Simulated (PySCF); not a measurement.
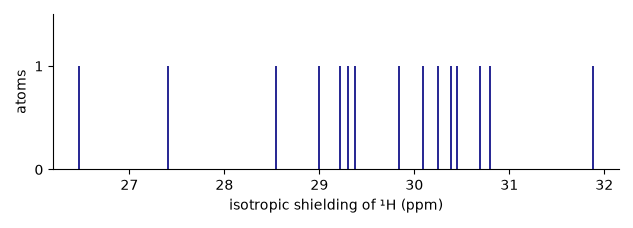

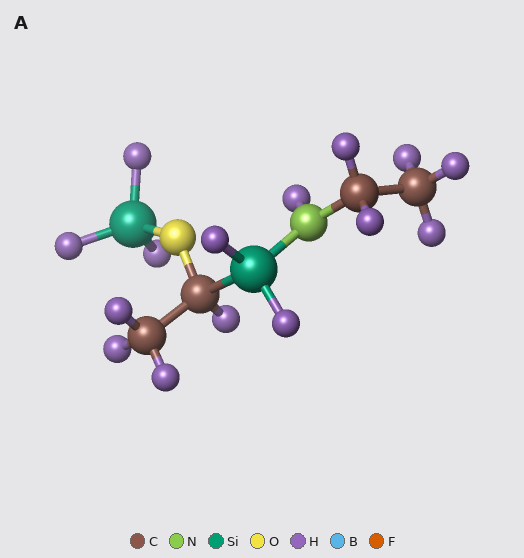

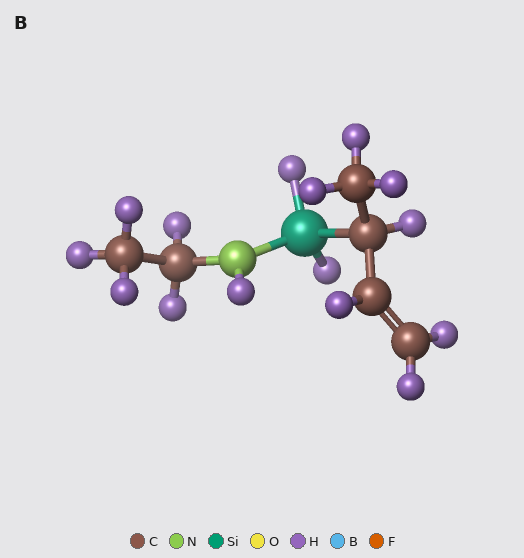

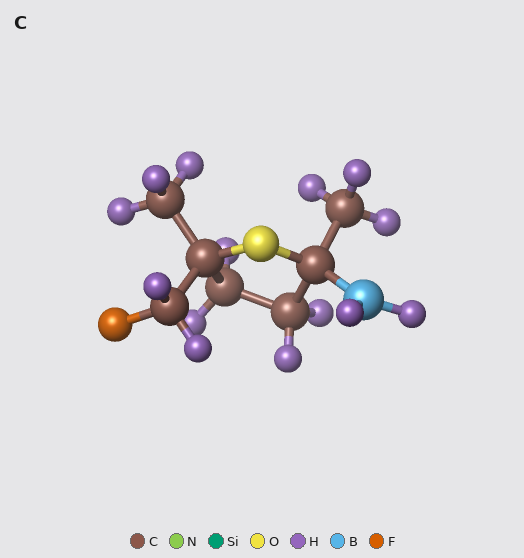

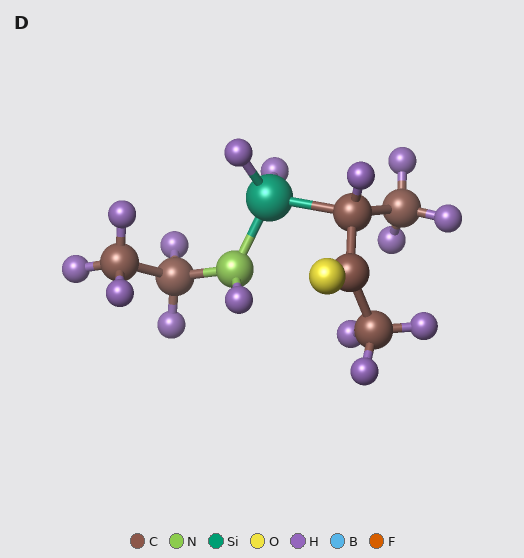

The sticks are computed shieldings of one of the molecules, for one fixed geometry (GFN2-xTB) with near-equal lines merged to their mean. Low shielding means a high chemical shift. Method: GIAO PBE0/pcSseg-1 NMR shielding, non-relativistic, gas phase (PySCF 2.14.0).

Question: Which molecule gives this pattern?

Answer: D, `CCN[SiH2][C@H](C)C(C)=O`. Its 15 H atoms give lines at 26.47, 27.40, 28.54, 28.99, 29.22, 29.31, 29.38, 29.84, 30.10, 30.25, 30.39, 30.45, 30.69, 30.80, 31.88 ppm.

The geometry is semi-empirical. Around B, Si such bond lengths and angles can be off by a tenth of an ångström or more and by several degrees, and values that hang on the shape move with them.

Time and hardware: 4 timed runs behind this (PBE0/pcSseg-1 NMR shielding; inputs of 23 to 24 atoms) took 81 s to 2 min of wall time each, on one thread of Arm Neoverse N1. The hosts were shared with other jobs.
